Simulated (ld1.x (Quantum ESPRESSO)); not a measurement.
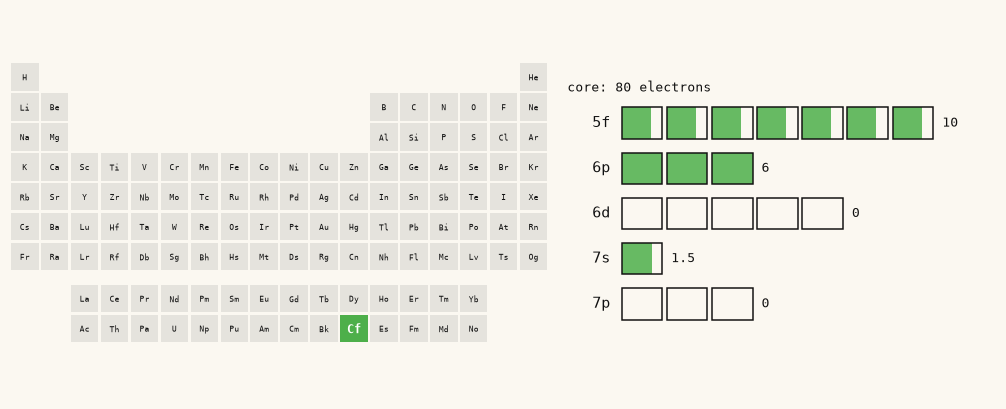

Figure 1. Left, the place of californium in the periodic table; right, the valence shells of the reference configuration: a box for each of the 2l + 1 orbitals, shaded by the share of the shell that is filled, with the electron count at the right.

# Cf: pseudopotential generation (part 1 of 2)

System: californium (Cf, Z = 98), core [Xe] 4f14 5d10 6s2, reference valence 5f10 6p6 6d0 7s1.5 7p0 (an ion of charge +0.5), valence charge 18.
Method: TM potential, PBE, scalar-relativistic, made with ld1.x (Quantum ESPRESSO) 7.5.

### Input
```
 &input
   title='Cf', zed=98., rel=1, dft='PBE', iswitch=3,
   config='[Rn] 5f10 6d0 7s1.5 7p0',
   nld=4, rlderiv=3.25, eminld=-4.0, emaxld=5.0, deld=0.02
 /
 &inputp
   pseudotype=2, tm=.true., lloc=2,
   nlcc=.true., rcore=0.65,
   file_pseudopw='Cf.UPF', file_wfcaegen='ae.wfc', file_wfcncgen='nc.wfc', file_beta='beta', file_chi='chi'
 /
4
7S  1  0   1.50   0.00  2.75  2.75  0.0
6P  2  1   6.00   0.00  2.10  2.10  0.0
5F  4  3  10.00   0.00  1.25  1.25  0.0
6D  3  2   0.00   0.00  3.00  3.00  0.0
 &test
   configts(1)='5f10 6p6 6d0 7s1.5 7p0'
 /
```

### Input of the test run
```
 &input
   title='Cf', zed=98., rel=1, dft='PBE', iswitch=2,
   config='[Rn] 5f10 6d0 7s1.5 7p0'
 /
 &test
   file_pseudo='Cf.UPF', nconf=8,
   configts(1)='5f10 6p6 6d0 7s1.5 7p0',
   configts(2)='5f10 6p6 6d0 7s2 7p0',
   configts(3)='5f10 6p6 6d0 7s1 7p0',
   configts(4)='5f10 6p6 6d0 7s0 7p0',
   configts(5)='5f9 6p6 6d0 7s2 7p0',
   configts(6)='5f10 6p6 6d1 7s1 7p0',
   configts(7)='5f10 6p6 6d0 7s0 7p1',
   configts(8)='5f10 6p5 6d0 7s2 7p0'
 /
```

Hardware: 1 CPU thread, shared host.

Command:
```bash
ld1.x < Cf.in > Cf.out
```

### Output
```
     Program LD1 v.7.5
     --------------------------- All-electron run ----------------------------

     Cf
     scalar relativistic calculation

     atomic number is 98.00
     dft =PBE   lsd =0 sic =0 latt =0  beta=0.20 tr2=1.0E-14
     Exchange-correlation= PBE
                           (   1   4   3   4   0   0   0)
     mesh =1297 r(mesh) = 100.99111 a.u. xmin = -7.00 dx = 0.01250
     1 Ry =  13.60569312 eV, c = 137.03599908

     n l     nl                  e(Ry)          e(Ha)          e(eV)
     1 0     1S 1( 2.00)     -9984.0078     -4992.0039   -135839.3456
     2 0     2S 1( 2.00)     -1913.4812      -956.7406    -26034.2387
     2 1     2P 1( 6.00)     -1548.5511      -774.2756    -21069.1117
     3 0     3S 1( 2.00)      -492.8395      -246.4197     -6705.4229
     3 1     3P 1( 6.00)      -393.1439      -196.5719     -5348.9947
     4 0     4S 1( 2.00)      -130.2243       -65.1122     -1771.7922
     4 1     4P 1( 6.00)       -97.7883       -48.8942     -1330.4778
     3 2     3D 1(10.00)      -315.6857      -157.8429     -4295.1231
     5 0     5S 1( 2.00)       -29.8131       -14.9066      -405.6281
     5 1     5P 1( 6.00)       -19.5026        -9.7513      -265.3461
     4 2     4D 1(10.00)       -68.2959       -34.1480      -929.2131
     6 0     6S 1( 2.00)        -4.3719        -2.1859       -59.4827
     5 2     5D 1(10.00)        -9.5249        -4.7624      -129.5928
     4 3     4F 1(14.00)       -38.0911       -19.0455      -518.2555
     6 1     6P 1( 6.00)        -2.0083        -1.0042       -27.3249
     5 3     5F 1(10.00)        -0.5314        -0.2657        -7.2295
     6 2     6D 1( 0.00)        -0.2534        -0.1267        -3.4473
     7 0     7S 1( 1.50)        -0.4827        -0.2413        -6.5670
     7 1     7P 1( 0.00)        -0.2119        -0.1060        -2.8836

     final scf error:  6.4E-15 reached in  31 iterations

     Etot =  -65891.299628 Ry,  -32945.649814 Ha, -896496.802220 eV

     Ekin =   80038.315597 Ry,   40019.157798 Ha, 1088976.760094 eV
     Encl = -169138.625258 Ry,  -84569.312629 Ha,-2301248.230503 eV
     Eh   =   24269.457213 Ry,   12134.728606 Ha,  330202.787098 eV
     Exc  =   -1060.447180 Ry,    -530.223590 Ha,  -14428.118909 eV

     normalization and overlap integrals

     s(1S/1S) =  1.000000  <r> =   0.0124  <r2> =    0.0002  r(max) =   0.0072
     s(2S/2S) =  1.000000  <r> =   0.0519  <r2> =    0.0032  r(max) =   0.0435
     s(2P/2P) =  1.000000  <r> =   0.0494  <r2> =    0.0030  r(max) =   0.0379
     s(3S/3S) =  1.000000  <r> =   0.1341  <r2> =    0.0206  r(max) =   0.1243
     s(3P/3P) =  1.000000  <r> =   0.1401  <r2> =    0.0228  r(max) =   0.1291
     s(4S/4S) =  1.000000  <r> =   0.2886  <r2> =    0.0939  r(max) =   0.2767
     s(4P/4P) =  1.000000  <r> =   0.3140  <r2> =    0.1119  r(max) =   0.2982
     s(3D/3D) =  1.000000  <r> =   0.1278  <r2> =    0.0191  r(max) =   0.1057
     s(5S/5S) =  1.000000  <r> =   0.5887  <r2> =    0.3874  r(max) =   0.5641
     s(5P/5P) =  1.000000  <r> =   0.6671  <r2> =    0.4994  r(max) =   0.6313
     s(4D/4D) =  1.000000  <r> =   0.3247  <r2> =    0.1211  r(max) =   0.3020
     s(6S/6S) =  1.000000  <r> =   1.3012  <r2> =    1.8939  r(max) =   1.1794
     s(5D/5D) =  1.000000  <r> =   0.7732  <r2> =    0.6789  r(max) =   0.7065
     s(4F/4F) =  1.000000  <r> =   0.3156  <r2> =    0.1159  r(max) =   0.2567
     s(6P/6P) =  1.000000  <r> =   1.6578  <r2> =    3.1072  r(max) =   1.4406
     s(5F/5F) =  1.000000  <r> =   1.1981  <r2> =    1.8116  r(max) =   0.8737
     s(6D/6D) =  1.000000  <r> =   3.3471  <r2> =   13.6950  r(max) =   2.3164
     s(7S/7S) =  1.000000  <r> =   3.7410  <r2> =   15.8254  r(max) =   3.2060
     s(7P/7P) =  1.000000  <r> =   5.5109  <r2> =   34.4410  r(max) =   4.6647

     ------------------------ End of All-electron run ------------------------

     --------------------- Generating NC pseudopotential ---------------------

      Generating local pot.: lloc=2, matching radius rcloc =   3.0000

      Computing core charge for nlcc:

       r > 0.66 : true rho core
       r < 0.66 : rho core = a sin(br)/r    a=  78.69  b=   3.48

      Integrated core pseudo-charge :  27.42

      Wfc   7S  rcut= 2.759  Using Troullier-Martins method

      Wfc   6P  rcut= 2.096  Using Troullier-Martins method

      Wfc   5F  rcut= 1.240  Using Troullier-Martins method

     ------------------- End of pseudopotential generation -------------------

     --------------------------- All-electron run ----------------------------

     Cf
     scalar relativistic calculation

     atomic number is 98.00
     dft =PBE   lsd =0 sic =0 latt =0  beta=0.20 tr2=1.0E-14
     Exchange-correlation= PBE
                           (   1   4   3   4   0   0   0)
     mesh =1297 r(mesh) = 100.99111 a.u. xmin = -7.00 dx = 0.01250
     1 Ry =  13.60569312 eV, c = 137.03599908

     n l     nl                  e(Ry)          e(Ha)          e(eV)
     1 0     1S 1( 2.00)     -9984.0078     -4992.0039   -135839.3456
     2 0     2S 1( 2.00)     -1913.4812      -956.7406    -26034.2387
     2 1     2P 1( 6.00)     -1548.5511      -774.2756    -21069.1117
     3 0     3S 1( 2.00)      -492.8395      -246.4197     -6705.4229
     3 1     3P 1( 6.00)      -393.1439      -196.5719     -5348.9947
     4 0     4S 1( 2.00)      -130.2243       -65.1122     -1771.7922
     4 1     4P 1( 6.00)       -97.7883       -48.8942     -1330.4778
     3 2     3D 1(10.00)      -315.6857      -157.8429     -4295.1231
     5 0     5S 1( 2.00)       -29.8131       -14.9066      -405.6281
     5 1     5P 1( 6.00)       -19.5026        -9.7513      -265.3461
     4 2     4D 1(10.00)       -68.2959       -34.1480      -929.2131
     6 0     6S 1( 2.00)        -4.3719        -2.1859       -59.4827
     5 2     5D 1(10.00)        -9.5249        -4.7624      -129.5928
     4 3     4F 1(14.00)       -38.0911       -19.0455      -518.2555
     6 1     6P 1( 6.00)        -2.0083        -1.0042       -27.3249
     5 3     5F 1(10.00)        -0.5314        -0.2657        -7.2295
     6 2     6D 1( 0.00)        -0.2534        -0.1267        -3.4473
     7 0     7S 1( 1.50)        -0.4827        -0.2413        -6.5670
     7 1     7P 1( 0.00)        -0.2119        -0.1060        -2.8836

     final scf error:  6.4E-15 reached in  31 iterations

     Etot =  -65891.299628 Ry,  -32945.649814 Ha, -896496.802220 eV

     Ekin =   80038.315597 Ry,   40019.157798 Ha, 1088976.760094 eV
     Encl = -169138.625258 Ry,  -84569.312629 Ha,-2301248.230503 eV
     Eh   =   24269.457213 Ry,   12134.728606 Ha,  330202.787098 eV
     Exc  =   -1060.447180 Ry,    -530.223590 Ha,  -14428.118909 eV

     normalization and overlap integrals

     s(1S/1S) =  1.000000  <r> =   0.0124  <r2> =    0.0002  r(max) =   0.0072
     s(2S/2S) =  1.000000  <r> =   0.0519  <r2> =    0.0032  r(max) =   0.0435
     s(2P/2P) =  1.000000  <r> =   0.0494  <r2> =    0.0030  r(max) =   0.0379
     s(3S/3S) =  1.000000  <r> =   0.1341  <r2> =    0.0206  r(max) =   0.1243
     s(3P/3P) =  1.000000  <r> =   0.1401  <r2> =    0.0228  r(max) =   0.1291
     s(4S/4S) =  1.000000  <r> =   0.2886  <r2> =    0.0939  r(max) =   0.2767
     s(4P/4P) =  1.000000  <r> =   0.3140  <r2> =    0.1119  r(max) =   0.2982
     s(3D/3D) =  1.000000  <r> =   0.1278  <r2> =    0.0191  r(max) =   0.1057
     s(5S/5S) =  1.000000  <r> =   0.5887  <r2> =    0.3874  r(max) =   0.5641
     s(5P/5P) =  1.000000  <r> =   0.6671  <r2> =    0.4994  r(max) =   0.6313
     s(4D/4D) =  1.000000  <r> =   0.3247  <r2> =    0.1211  r(max) =   0.3020
     s(6S/6S) =  1.000000  <r> =   1.3012  <r2> =    1.8939  r(max) =   1.1794
     s(5D/5D) =  1.000000  <r> =   0.7732  <r2> =    0.6789  r(max) =   0.7065
     s(4F/4F) =  1.000000  <r> =   0.3156  <r2> =    0.1159  r(max) =   0.2567
     s(6P/6P) =  1.000000  <r> =   1.6578  <r2> =    3.1072  r(max) =   1.4406
     s(5F/5F) =  1.000000  <r> =   1.1981  <r2> =    1.8116  r(max) =   0.8737
     s(6D/6D) =  1.000000  <r> =   3.3471  <r2> =   13.6950  r(max) =   2.3164
     s(7S/7S) =  1.000000  <r> =   3.7410  <r2> =   15.8254  r(max) =   3.2060
     s(7P/7P) =  1.000000  <r> =   5.5109  <r2> =   34.4410  r(max) =   4.6647

     ------------------------ End of All-electron run ------------------------

     Computing logarithmic derivative in   3.26677
     Computing logarithmic derivative in   3.26677
     Computing the partial wave expansion
     R is outside the sphere for l=    0 j= 0.00
     R is outside the sphere for l=    1 j= 0.00
       no projector for channel:   2
     R is outside the sphere for l=    3 j= 0.00

     ---------------------- Testing the pseudopotential ----------------------

     Cf
     scalar relativistic calculation

     atomic number is 98.00   valence charge is 18.00
     dft =PBE   lsd =0 sic =0 latt =0  beta=0.20 tr2=1.0E-14
     mesh =1297 r(mesh) = 100.99111 xmin = -7.00 dx = 0.01250

     n l     nl             e AE (Ry)        e PS (Ry)    De AE-PS (Ry)
     4 3     5F   1(10.00)       -0.53136       -0.53132       -0.00004
     2 1     6P   1( 6.00)       -2.00834       -2.00835        0.00000
     3 2     6D   1( 0.00)       -0.25337       -0.25337       -0.00000
     1 0     7S   1( 1.50)       -0.48266       -0.48266        0.00000
     3 1     7P   1( 0.00)       -0.21194       -0.21511        0.00317

     eps = 3.2E-16  iter =  6

     Etot =  -65891.299628 Ry,  -32945.649814 Ha, -896496.802220 eV
     Etotps =  -279.229617 Ry,    -139.614808 Ha,   -3799.112477 eV

     Ekin =     176.872671 Ry,      88.436336 Ha,    2406.475285 eV
     Encl =    -399.451717 Ry,    -199.725858 Ha,   -5434.817479 eV
     Ehrt =     183.865391 Ry,      91.932696 Ha,    2501.616088 eV
     Ecxc =    -113.335427 Ry,     -56.667713 Ha,   -1542.007033 eV
     (Ecc =     -80.838372 Ry,     -40.419186 Ha,   -1099.862087 eV)
     Epseu=    -127.180536 Ry,     -63.590268 Ha,   -1730.379338 eV

     ---------------------- End of pseudopotential test ----------------------
```

### Output of the test run (extracts)
```
     ---------------------- Testing the pseudopotential ----------------------

     Cf
     scalar relativistic calculation

     atomic number is 98.00   valence charge is 18.00
     dft =PBE   lsd =0 sic =0 latt =0  beta=0.20 tr2=1.0E-14
     mesh =1297 r(mesh) = 100.99111 xmin = -7.00 dx = 0.01250

     n l     nl             e AE (Ry)        e PS (Ry)    De AE-PS (Ry)
     4 3     5F   1(10.00)       -0.53136       -0.53132       -0.00004
     2 1     6P   1( 6.00)       -2.00834       -2.00835        0.00000
     3 2     6D   1( 0.00)       -0.25337       -0.25337       -0.00000
     1 0     7S   1( 1.50)       -0.48266       -0.48266        0.00000
     3 1     7P   1( 0.00)       -0.21194       -0.21511        0.00317

     eps = 7.6E-16  iter =  8

     Etot =  -65891.299628 Ry,  -32945.649814 Ha, -896496.802220 eV
     Etotps =  -279.229617 Ry,    -139.614808 Ha,   -3799.112475 eV

     Ekin =     176.872672 Ry,      88.436336 Ha,    2406.475298 eV
     Encl =    -399.451718 Ry,    -199.725859 Ha,   -5434.817486 eV
     Ehrt =     183.865392 Ry,      91.932696 Ha,    2501.616095 eV
     Ecxc =    -113.335427 Ry,     -56.667713 Ha,   -1542.007034 eV
     (Ecc =     -80.838372 Ry,     -40.419186 Ha,   -1099.862087 eV)
     Epseu=    -127.180536 Ry,     -63.590268 Ha,   -1730.379347 eV

     ---------------------- End of pseudopotential test ----------------------

     ---------------------- Testing the pseudopotential ----------------------

     Cf
     scalar relativistic calculation

     atomic number is 98.00   valence charge is 18.00
     dft =PBE   lsd =0 sic =0 latt =0  beta=0.20 tr2=1.0E-14
     mesh =1297 r(mesh) = 100.99111 xmin = -7.00 dx = 0.01250

     n l     nl             e AE (Ry)        e PS (Ry)    De AE-PS (Ry)
     4 3     5F   1(10.00)       -0.29874       -0.29802       -0.00072
     2 1     6P   1( 6.00)       -1.77423       -1.77312       -0.00112
     3 2     6D   1( 0.00)       -0.05583       -0.05528       -0.00055
     1 0     7S   1( 2.00)       -0.29192       -0.29130       -0.00063
     3 1     7P   1( 0.00)       -0.06403       -0.06589        0.00186

     eps = 6.6E-15  iter = 12

     Etot =  -65891.492463 Ry,  -32945.746231 Ha, -896499.425865 eV
     Etotps =  -279.422469 Ry,    -139.711234 Ha,   -3801.736359 eV
     dEtot_ae =      -0.192834 Ry
     dEtot_ps =      -0.192852 Ry,   Delta E=       0.000018 Ry

     Ekin =     176.626747 Ry,      88.313374 Ha,    2403.129319 eV
     Encl =    -403.690585 Ry,    -201.845293 Ha,   -5492.490222 eV
     Ehrt =     187.992989 Ry,      93.996495 Ha,    2557.774920 eV
     Ecxc =    -113.478634 Ry,     -56.739317 Ha,   -1543.955468 eV
     (Ecc =     -80.838372 Ry,     -40.419186 Ha,   -1099.862087 eV)
     Epseu=    -126.872986 Ry,     -63.436493 Ha,   -1726.194908 eV

     ---------------------- End of pseudopotential test ----------------------

     ---------------------- Testing the pseudopotential ----------------------

     Cf
     scalar relativistic calculation

     atomic number is 98.00   valence charge is 18.00
     dft =PBE   lsd =0 sic =0 latt =0  beta=0.20 tr2=1.0E-14
     mesh =1297 r(mesh) = 100.99111 xmin = -7.00 dx = 0.01250

     n l     nl             e AE (Ry)        e PS (Ry)    De AE-PS (Ry)
     4 3     5F   1(10.00)       -0.78550       -0.78457       -0.00093
     2 1     6P   1( 6.00)       -2.26369       -2.26402        0.00034
     3 2     6D   1( 0.00)       -0.47340       -0.47407        0.00067
     1 0     7S   1( 1.00)       -0.68737       -0.68800        0.00064
     3 1     7P   1( 0.00)       -0.37630       -0.38107        0.00477

     eps = 3.4E-16  iter = 10

     Etot =  -65891.007901 Ry,  -32945.503950 Ha, -896492.833064 eV
     Etotps =  -278.937494 Ry,    -139.468747 Ha,   -3795.137940 eV
     dEtot_ae =       0.291728 Ry
     dEtot_ps =       0.292123 Ry,   Delta E=      -0.000395 Ry

     Ekin =     177.123209 Ry,      88.561604 Ha,    2409.884022 eV
     Encl =    -394.835844 Ry,    -197.417922 Ha,   -5372.015329 eV
     Ehrt =     179.491638 Ry,      89.745819 Ha,    2442.108146 eV
     Ecxc =    -113.187981 Ry,     -56.593991 Ha,   -1540.000941 eV
     (Ecc =     -80.838372 Ry,     -40.419186 Ha,   -1099.862087 eV)
     Epseu=    -127.528515 Ry,     -63.764257 Ha,   -1735.113838 eV

     ---------------------- End of pseudopotential test ----------------------

     ---------------------- Testing the pseudopotential ----------------------

     Cf
     scalar relativistic calculation

     atomic number is 98.00   valence charge is 18.00
     dft =PBE   lsd =0 sic =0 latt =0  beta=0.20 tr2=1.0E-14
     mesh =1297 r(mesh) = 100.99111 xmin = -7.00 dx = 0.01250

     n l     nl             e AE (Ry)        e PS (Ry)    De AE-PS (Ry)
     4 3     5F   1(10.00)       -1.34745       -1.33859       -0.00886  !
     2 1     6P   1( 6.00)       -2.82602       -2.82340       -0.00262
     3 2     6D   1( 0.00)       -0.96384       -0.96484        0.00101
     1 0     7S   1( 0.00)       -1.13041       -1.13041        0.00000
     3 1     7P   1( 0.00)       -0.72983       -0.73919        0.00936  !

     eps = 4.7E-15  iter =  9

     Etot =  -65890.101705 Ry,  -32945.050853 Ha, -896480.503644 eV
     Etotps =  -278.029689 Ry,    -139.014845 Ha,   -3782.786629 eV
     dEtot_ae =       1.197923 Ry
     dEtot_ps =       1.199928 Ry,   Delta E=      -0.002004 Ry

     Ekin =     177.608178 Ry,      88.804089 Ha,    2416.482369 eV
     Encl =    -384.693684 Ry,    -192.346842 Ha,   -5234.024214 eV
     Ehrt =     170.277870 Ry,      85.138935 Ha,    2316.748442 eV
     Ecxc =    -112.894131 Ry,     -56.447066 Ha,   -1536.002903 eV
     (Ecc =     -80.838372 Ry,     -40.419186 Ha,   -1099.862087 eV)
     Epseu=    -128.327922 Ry,     -64.163961 Ha,   -1745.990322 eV

     ---------------------- End of pseudopotential test ----------------------

     ---------------------- Testing the pseudopotential ----------------------

     Cf
     scalar relativistic calculation

     atomic number is 98.00   valence charge is 18.00
     dft =PBE   lsd =0 sic =0 latt =0  beta=0.20 tr2=1.0E-14
     mesh =1297 r(mesh) = 100.99111 xmin = -7.00 dx = 0.01250

     n l     nl             e AE (Ry)        e PS (Ry)    De AE-PS (Ry)
     4 3     5F   1( 9.00)       -1.19258       -2.42134        1.22876  !
     2 1     6P   1( 6.00)       -2.56854       -3.78017        1.21163  !
     3 2     6D   1( 0.00)       -0.62831       -0.73748        0.10917  !
     1 0     7S   1( 2.00)       -0.79279       -1.15515        0.36237  !
     3 1     7P   1( 0.00)       -0.43317       -0.38948       -0.04369  !

     eps = 7.0E-15  iter =115

     Etot =  -65890.758847 Ry,  -32945.379423 Ha, -896489.444512 eV
     Etotps =  -278.471591 Ry,    -139.235795 Ha,   -3788.799010 eV
     dEtot_ae =       0.540782 Ry
     dEtot_ps =       0.758026 Ry,   Delta E=      -0.217244 Ry

     Ekin =     166.897516 Ry,      83.448758 Ha,    2270.756391 eV
     Encl =    -365.724832 Ry,    -182.862416 Ha,   -4975.939835 eV
     Ehrt =     154.001831 Ry,      77.000915 Ha,    2095.301648 eV
     Ecxc =    -111.523591 Ry,     -55.761796 Ha,   -1517.355756 eV
     (Ecc =     -80.838372 Ry,     -40.419186 Ha,   -1099.862087 eV)
     Epseu=    -122.122515 Ry,     -61.061257 Ha,   -1661.561457 eV

     ---------------------- End of pseudopotential test ----------------------
```

(Continued in part 2.) Outcome of the run: generated, with a ghost state.

Timing: the run behind this took 4 s (wall time) on one thread (processor not recorded).
